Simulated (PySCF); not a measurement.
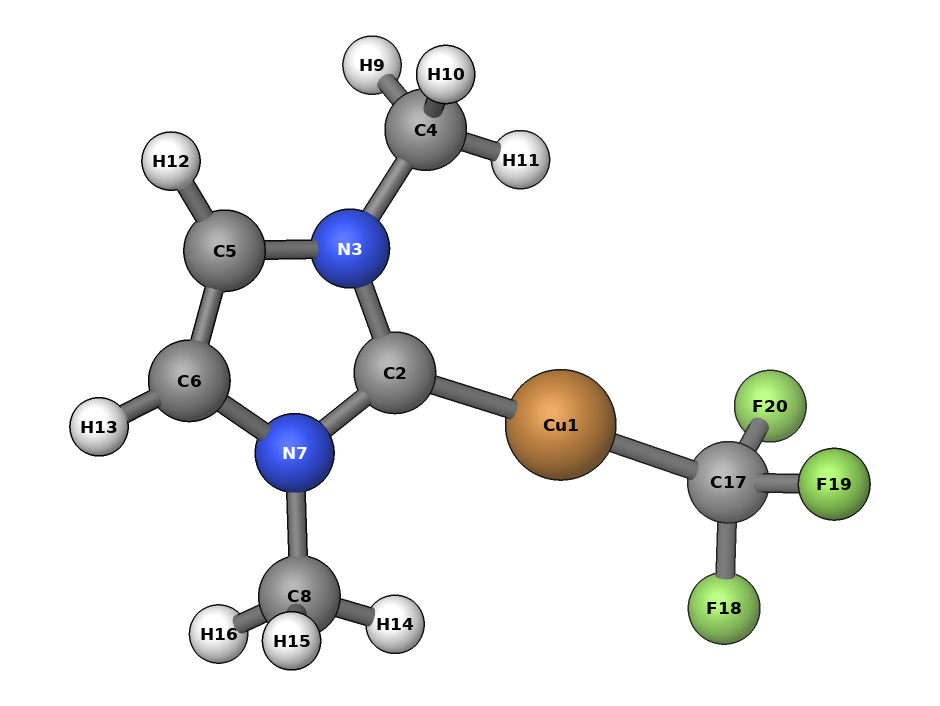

The species is neutral and a spin singlet. The computed structure is the end point of a PBE0-D3(BJ)/def2-SVP optimisation. No frequency run is at hand to confirm it as a minimum. Method: delta-SCF UKS SCAN, pcX-2 on the ionised atom (unc-x2c-TZVPall on a metal), pcseg-1 elsewhere, spin-free X2C (PySCF 2.14.0).

Give the core-electron binding energies (to vacuum; p and d levels without spin–orbit splitting) of Cu1 2p, C2 1s, N3 1s, C4 1s, C5 1s, C17 1s, F18 1s.

| atom | level | binding energy (eV) |
| --- | --- | --- |
| Cu1 | 2p | 944.4 |
| C2 | 1s | 291.8 |
| N3 | 1s | 407.0 |
| C4 | 1s | 292.6 |
| C5 | 1s | 291.9 |
| C17 | 1s | 294.7 |
| F18 | 1s | 691.4 |

The PySCF run behind this (20 atoms in its input) needed 3.7 min of wall time on one thread of Arm Neoverse V1, with a peak memory of 1.2 GiB. The host was shared, so the time is rough.
